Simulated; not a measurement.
**Si2Ni: relaxing cell and atoms**

The task, for Si2Ni: 4 runs in a chain (relaxing cell and atoms).

Program: an electronic-structure code. Level of theory: DFT LDA, scalar-relativistic, plane waves, PAW. These are calculated values, not measurements.

**1. The system as given**

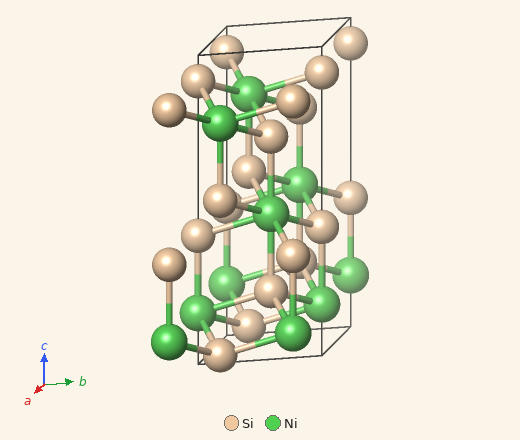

Start, viewed slightly off an axis; silicon light orange, nickel green. 2×1×1 cells are drawn. Atoms on the faces are drawn again on the opposite ones.

Structure file:

```cif
data_structure
_symmetry_space_group_name_H-M 'P 1'
_symmetry_Int_Tables_number 1
_cell_length_a 3.8226
_cell_length_b 3.8226
_cell_length_c 9.3635
_cell_angle_alpha 90.000
_cell_angle_beta 90.000
_cell_angle_gamma 120.000
_cell_volume 118.49
loop_
_atom_site_label
_atom_site_type_symbol
_atom_site_fract_x
_atom_site_fract_y
_atom_site_fract_z
_atom_site_occupancy
Si1 Si 0.66667 0.33333 0.08333 1
Ni1 Ni 0.00000 0.00000 0.16667 1
Si2 Si 0.33333 0.66667 0.25000 1
Si3 Si 0.00000 0.00000 0.41667 1
Ni2 Ni 0.33333 0.66667 0.50000 1
Si4 Si 0.66667 0.33333 0.58333 1
Si5 Si 0.33333 0.66667 0.75000 1
Ni3 Ni 0.66667 0.33333 0.83333 1
Si6 Si 0.00000 0.00000 0.91667 1
```

**2. Relaxing cell and atoms: Si2Ni, no spin**

input.yaml

```yaml
crystal:
  lattice:
    - [3.8226192591, 0.0, 0.0]
    - [-1.9113096295, 3.3104853874, 0.0]
    - [0.0, 0.0, 9.3634666657]
  atoms:
    - { symbol: Si, position: [0.6666666667, 0.3333333333, 0.0833333333] }
    - { symbol: Ni, position: [0.0, 0.0, 0.1666666667] }
    - { symbol: Si, position: [0.3333333333, 0.6666666667, 0.25] }
    - { symbol: Si, position: [0.0, 0.0, 0.4166666667] }
    - { symbol: Ni, position: [0.3333333333, 0.6666666667, 0.5] }
    - { symbol: Si, position: [0.6666666667, 0.3333333333, 0.5833333333] }
    - { symbol: Si, position: [0.3333333333, 0.6666666667, 0.75] }
    - { symbol: Ni, position: [0.6666666667, 0.3333333333, 0.8333333333] }
    - { symbol: Si, position: [0.0, 0.0, 0.9166666667] }
scf:
  occupations: { method: methfessel_paxton, width: 0.1 }
output:
  forces: true
  stress: true
  eigenvalues: true
  write_density: true
  write_potential: true
  elf: true
  volumetric_format: npy
kpoints:
  mp_grid: { grid: [18, 18, 6] }
hamiltonian:
  xc: lda
relax:
  f_tol: 0.005
  adjacent_minimum: "off"
  cell: { stress_tol: 0.03 }
```

Launch:

```console
> dft run input.yaml --threads 4 --pin off --max-ram 10240MiB --backend cpu --events-out ev --progress --plain --runs-dir out
```

What it wrote:

```text
Warning: RAYON_NUM_THREADS=4 ignored (pool sized by the plan → 4); use --threads N
Engine: dft, x86_64-unknown-linux-gnu
Pseudopotentials: kind: paw
Pseudopotential: Si, paw, valence charge 4, recommended cutoff 420 eV (normal), Si.paw
Pseudopotential: Ni, paw, valence charge 18, recommended cutoff 420 eV (normal), Ni.paw
Functional definition: SPW92
  exchange = slater_x
  correlation = pw_c
Crystal: 9 atoms, lattice volume = 118.492 Å³
Basis set: ecut = 420 eV, 2287 PW (Γ)
Bands: 48, of which v1, the nominal top of the filled ones, is band 39 counted from 1 (38 counted from 0)
Symmetry: 36 space group operations
Space group: Fm-3m (ITA 225), of the structure as read, at distance tolerance 4.9e-5 Å
k-points: 202 of 1944
Non-local potential: Si, projectors of the file, l = 0: 2, l = 1: 2, l = 2: 2
Non-local potential: Ni, projectors of the file, l = 0: 3, l = 1: 2, l = 2: 3, l = 3: 1
PAW form: soft (Blöchl's): semilocal exchange-correlation on the pseudo side does not see the compensation charge
PAW frozen core: Si, regenerated for the run's functional, and the local potential with it (the file was generated under x = pbe(κ = 0.804, μ = 0.2195149727645171), c = pbe(β = 0.06672455060314922))
PAW frozen core: Ni, regenerated for the run's functional, and the local potential with it (the file was generated under x = pbe(κ = 0.804, μ = 0.2195149727645171), c = pbe(β = 0.06672455060314922))
PAW one-centre angular grid: Si, 110 points (default); XC on 64 Gauss nodes
PAW one-centre angular grid: Ni, 590 points (default); XC on 64 Gauss nodes
Initial density: superposition of atomic densities (neutral atoms: chi_scale 0, normalization atom), corrected by the library's trained network
Initial wavefunctions: pseudopotential atomic-orbital guess
Functional: x = slater, c = lda
SCF iter   1: F=—  HF=-20976.213508 eV  |F-HF|=—  |Δ(HF+E_count)|=         —  Δρ=1.57e-2  dr2=1.46e-1  ethr=1.77e-3  ⟨swp⟩=7.8  Hψ=41920  notcnv=0  defer=5
preconditioner: auto → Kerker (q_TF=auto, 2.545 Å⁻¹)  [metal: Δε(μ)=0.001 eV  Ē_g=7.415 eV  σ=0.100 eV  W_gap=0.01  n_scr=36 (ndim 8)  ℏωp=25.1 eV  f_vac=0.000  D(μ)=2.49/eV (n_scr^D=10)]
SCF iter   2: F=—  HF=-20976.190236 eV  |F-HF|=—  |Δ(HF+E_count)|=   2.33e-2  S|Δr|=    0.00e0  Δρ=4.36e-3  dr2=1.29e-2  ethr=1.87e-4  ⟨swp⟩=2.0  Hψ=14990  notcnv=0  defer=524
SCF iter   3: F=—  HF=-20976.187602 eV  |F-HF|=—  |Δ(HF+E_count)|=   2.63e-3  S|Δr|=    0.00e0  Δρ=1.32e-3  dr2=2.21e-3  ethr=1.65e-5  ⟨swp⟩=1.4  Hψ=11732  notcnv=0  defer=524
SCF iter   4: F=—  HF=-20976.186673 eV  |F-HF|=—  |Δ(HF+E_count)|=   9.30e-4  S|Δr|=    0.00e0  Δρ=3.02e-4  dr2=2.06e-4  ethr=2.83e-6  ⟨swp⟩=2.3  Hψ=14117  notcnv=0  defer=524
SCF iter   5: F=—  HF=-20976.186600 eV  |F-HF|=—  |Δ(HF+E_count)|=   7.30e-5  S|Δr|=    0.00e0  Δρ=1.91e-4  dr2=3.11e-5  ethr=2.64e-7  ⟨swp⟩=2.0  Hψ=14797  notcnv=0  defer=524
SCF iter   6: F=—  HF=-20976.186596 eV  |F-HF|=—  |Δ(HF+E_count)|=   3.55e-6  S|Δr|=    0.00e0  Δρ=1.11e-4  dr2=9.47e-6  ethr=3.99e-8  ⟨swp⟩=2.0  Hψ=13359  notcnv=0  defer=524
SCF iter   7: F=—  HF=-20976.186596 eV  |F-HF|=—  |Δ(HF+E_count)|=   7.70e-7  S|Δr|=    0.00e0  Δρ=1.82e-5  dr2=2.41e-7  ethr=1.21e-8  ⟨swp⟩=1.7  Hψ=10276  notcnv=0  defer=524
SCF iter   8: F=-20976.186595 eV  HF=-20976.186595 eV  |F-HF|=6.61e-9  |Δ(HF+E_count)|=   9.55e-8  S|Δr|=    0.00e0  Δρ=4.00e-6  dr2=1.68e-8  ethr=1.28e-10  ⟨swp⟩=13.9  Hψ=72380  notcnv=0
SCF 1 converged in 8 iterations: F = -20976.186595 eV  dr2 = 1.68e-8
relax step   1: F+E_penalty+E_count = -20976.18659542 eV  Δ(F+E_penalty+E_count) = +0.000e0 eV  max|allowed force component| = 2.279e-3 eV/Å  Δτ_max = 0.0000 Å  P = -4.826 GPa  Ω = 118.492 Å³  (8 SCF iters, dr2 threshold 1.00e-7 eV, accepted)
[... 12 lines left out ...]
relax step   2: F+E_penalty+E_count = -20976.23233369 eV  Δ(F+E_penalty+E_count) = -4.574e-2 eV  max|allowed force component| = 9.266e-4 eV/Å  Δτ_max = 0.0002 Å  P = -2.182 GPa  Ω = 116.459 Å³  energy of the carried Pulay correction = +1.010e-3 eV  (6 SCF iters, dr2 threshold 9.00e-7 eV, accepted)
[... 11 lines left out ...]
relax step   3: F+E_penalty+E_count = -20976.24374333 eV  Δ(F+E_penalty+E_count) = -1.141e-2 eV  max|allowed force component| = 2.904e-4 eV/Å  Δτ_max = 0.0001 Å  P = +0.125 GPa  Ω = 114.833 Å³  energy of the carried Pulay correction = +1.831e-3 eV  (6 SCF iters, dr2 threshold 9.00e-7 eV, accepted)
[... 9 lines left out ...]
relax step   4: F+E_penalty+E_count = -20976.24373343 eV  Δ(F+E_penalty+E_count) = +9.898e-6 eV  max|allowed force component| = 1.215e-4 eV/Å  Δτ_max = 0.0000 Å  P = +0.000 GPa  Ω = 114.918 Å³  energy of the carried Pulay correction = +1.788e-3 eV  (5 SCF iters, dr2 threshold 3.93e-8 eV, accepted)
[... 11 lines left out ...]
relax step   5: F+E_penalty+E_count = -20976.24211148 eV  Δ(F+E_penalty+E_count) = +1.622e-3 eV  max|allowed force component| = 1.231e-4 eV/Å  Δτ_max = 0.0000 Å  P = -0.013 GPa  Ω = 114.918 Å³  stress off target by 1.35e-2 GPa  SCF on the basis re-selected at this cell (its energy is not comparable with the rows above)  (7 SCF iters)
basis re-selected at this cell: Δ(F+E_penalty+E_count) = +1.622e-3 eV, ΔP = -0.013 GPa vs the last step (what re-selecting the basis moved, of the pressure what is left beyond the Pulay correction that the steps carried, after the strain that the cell walked since its last selection, with what the two solves' SCF thresholds leave and, on support functions, any second-order correction that the steps lacked; it is no measure of the basis error at this ecutwfc). This SCF's stress stands 1.35e-2 GPa from its target on what of the cell is left free (relax.cell.stress_tol is 3.00e-2 GPa) and its largest allowed force component is 1.23e-4 eV/Å (relax.f_tol is 5.00e-3 eV/Å): within both
SCF converged after 7 iterations
Stability not checked: this state was not tested for a lower state beside it, because cold or Methfessel-Paxton smearing, or corrected tetrahedra, fill the levels in a way that the test cannot read (fill_not_monotonic; see scf.lower_state_search)
Free energy (F): -20976.242111 eV
Harris-Foulkes:  -20976.242111 eV  (|F-HF|=0.00e0)
Internal energy: -20976.241563 eV  (E = F + TS)
E sigma→0 (E₀):  -20976.241974 eV
Entropy (-TS):   -0.000549 eV (-0.061 meV/atom)
Fermi energy:    13.577662 eV
--- Per-component energies (eV) ---
  E_band       = -1011.700254
  E_kinetic    = 1121.842576
  E_local      = -14618.787482  (includes V_loc(G=0)·N_el)
  E_nonlocal   = 2055.429167
  E_hartree    = 6318.491160
  E_xc         = -598.826227
  E_vxc        = -632.827554  (∫ρ·V_xc dr)
  E_paw        = -7594.834084  (= ΣΔE_a)
  E_vpaw       = -1574.340855  (= ΣTr[D̂ρ^β])
  E_aug_tail   = 0.001477  (compensation charges beyond the density's cutoff)
  E_ewald      = -7661.366496
  E_core_change = 1.808346  (= ΣΔE_core)
  E_smearing   = -0.000549  (= −TS)
  E_closure    = 0.000000  (closes the sum)
  Σ components = -20976.242111   (vs F -20976.242111, Δ=0.00e0)
--- Forces (eV/Å), atoms counted from 1 ---
  atom   1  Si    -0.00000000    -0.00000000     0.00012306
  atom   2  Ni     0.00000000    -0.00000000     0.00000000
  atom   3  Si     0.00000000     0.00000000    -0.00012306
  atom   4  Si    -0.00000000    -0.00000000     0.00012306
  atom   5  Ni    -0.00000000     0.00000000     0.00000000
  atom   6  Si     0.00000000     0.00000000    -0.00012306
  atom   7  Si    -0.00000000    -0.00000000     0.00012306
  atom   8  Ni    -0.00000000     0.00000000     0.00000000
  atom   9  Si     0.00000000     0.00000000    -0.00012306
  max |Σ_I F_I| component: 6.17e-17 eV/Å
--- Stress (GPa, compression-positive) ---
       -0.013460      -0.000000      -0.000000
       -0.000000      -0.013460      -0.000000
       -0.000000      -0.000000      -0.012106
  P = ⅓ Tr σ = -0.0130 GPa (-0.130 kbar)
--- Band table (eV; the first three rows and the last of 202) ---
  k-point 0: bands = ["-90.3943", "-90.3943", "-90.3943", "-51.2287", "-51.2287", "-51.2279", "-51.2273", "-51.2273", "-51.2273", "-51.2273", "-51.2272", "-51.2272", "-0.5654", "1.0793", "1.0793", "5.3951", "5.3951", "8.1197", "8.1204", "8.1204", "8.4729", "8.4729", "8.4729", "8.4729", "9.8366", "9.8366", "9.8366", "9.8366", "9.8600", "9.8600", "10.1984", "10.1984", "12.7538", "12.7538", "12.7538", "12.7538", "13.3953", "15.0658", "15.0658", "15.3233", "15.3243", "15.3243", "15.6899", "15.6899", "15.6899", "15.6899", "15.7727", "15.7743"]
[... 3 lines left out ...]
--- Relaxed structure (4 steps of the walk, 4 accepted, 1 SCFs on fresh bases) ---
  F+E_penalty+E_count = -20976.24211148 eV   max|allowed force component| = 1.231e-4 eV/Å   (the final SCF, on the basis selected at the relaxed cell)
  cell:  # Å, volume = 114.9179 Å³
    - [3.7837066050238497, -2.8573744573861036e-11, 1.4353613326098063e-18]
    - [-1.8918533024871795, 3.276786040431914, 1.4353613326473563e-18]
    - [3.515902861437095e-18, 6.089722390485848e-18, 9.268772186957266]
  atoms:
    - { symbol: Si, position: [0.6666666666666666, 0.3333333333333333, 0.08332794048855509] }
    - { symbol: Ni, position: [4.81482486096809e-35, 4.81482486096809e-35, 0.16666666666666663] }
    - { symbol: Si, position: [0.33333333333333337, 0.6666666666666666, 0.2500053928447782] }
    - { symbol: Si, position: [4.88857767916367e-22, 4.888577679203151e-22, 0.4166612738218884] }
    - { symbol: Ni, position: [0.33333333333333337, 0.6666666666666666, 0.49999999999999994] }
    - { symbol: Si, position: [0.6666666666666666, 0.3333333333333333, 0.5833387261781114] }
    - { symbol: Si, position: [0.33333333333333337, 0.6666666666666666, 0.7499946071552216] }
    - { symbol: Ni, position: [0.6666666666666666, 0.3333333333333333, 0.8333333333333333] }
    - { symbol: Si, position: [-4.888577679166558e-22, -4.888577679203151e-22, 0.9166720595114448] }
```

It took 83 s on 4 threads of Intel Xeon Platinum 8175M at 2.50GHz (Skylake/Cascade Lake), shared host; peak memory 1.1 GiB.

Relaxation path:

```csv
step,E - E(step 1) (eV/cell),largest force component (eV/Å),pressure (GPa),volume (Å³)
1,0.0000,0.0023,-4.83,118.49
2,-0.0457,0.0009,-2.18,116.46
3,-0.0571,0.0003,0.12,114.83
4,-0.0571,0.0001,0.00,114.92
5,-0.0555,0.0001,-0.01,114.92
```

Step 1 is the start. Step 5 repeats the geometry before it on a plane-wave basis chosen anew for that cell, so its energy need not be comparable with the rows above.

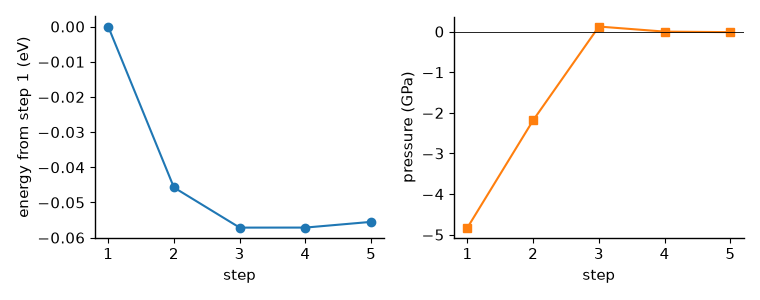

Energy and pressure along the relaxation.

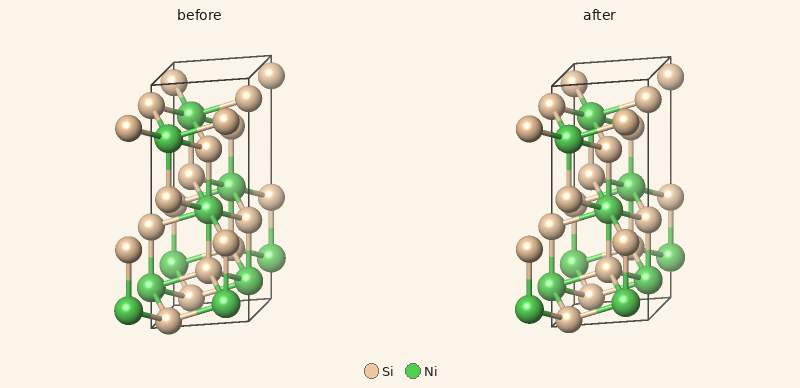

The structure before (left) and after (right) the relaxation, drawn at the same scale.

|  | before | after | change |
| --- | --- | --- | --- |
| a (Å) | 3.823 | 3.784 | -1.0 % |
| b (Å) | 3.823 | 3.784 | -1.0 % |
| c (Å) | 9.363 | 9.269 | -1.0 % |
| volume (Å³/atom) | 13.17 | 12.77 | -3.0 % |
| shortest distance (Å) | 2.341 | 2.317 | -1.0 % |
| space group (0.01 Å) | Fm-3m | Fm-3m | same |

Forces and stress were held to the start's 36 operations: a distortion of lower symmetry was not tested.

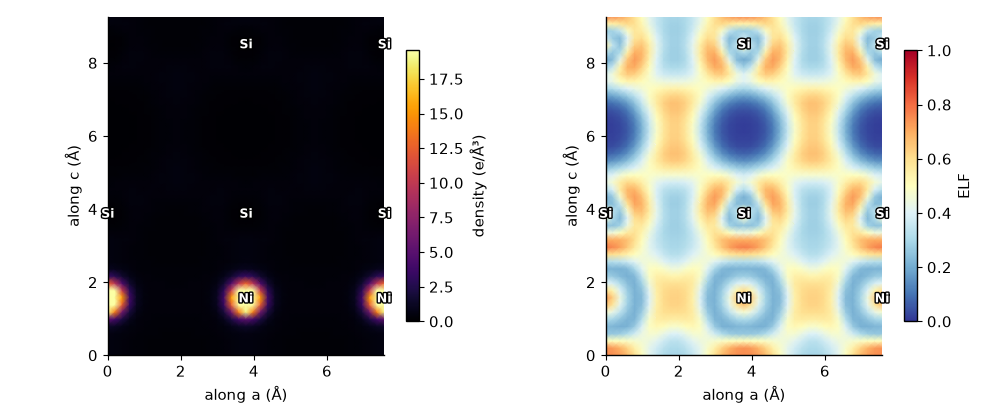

Density (left) and ELF (right) in a lattice plane of the grid's cell (edges 3.78 and 9.27 Å, at 0.000 of the third edge), which holds Ni and Si. Only atoms in the plane are labelled; the density scale stops at 19.56 e/Å³. Both are smooth fields of the valence electrons: close to the nuclei they are not physical.

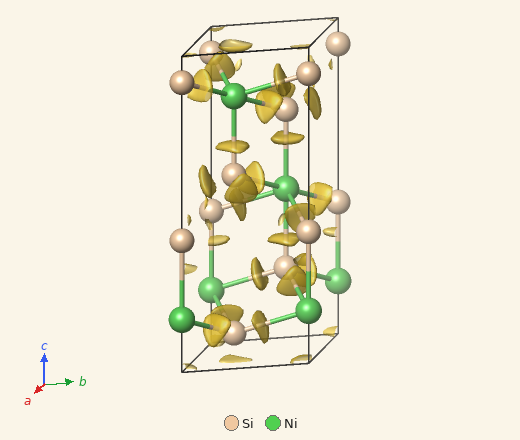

Surface of ELF = 0.71, drawn in one cell.

Maxima of ELF outside the ion cores: 0.77 on the Si–Ni line, 0.9 Å from Si.

(Part 1 of 4 ends here.)
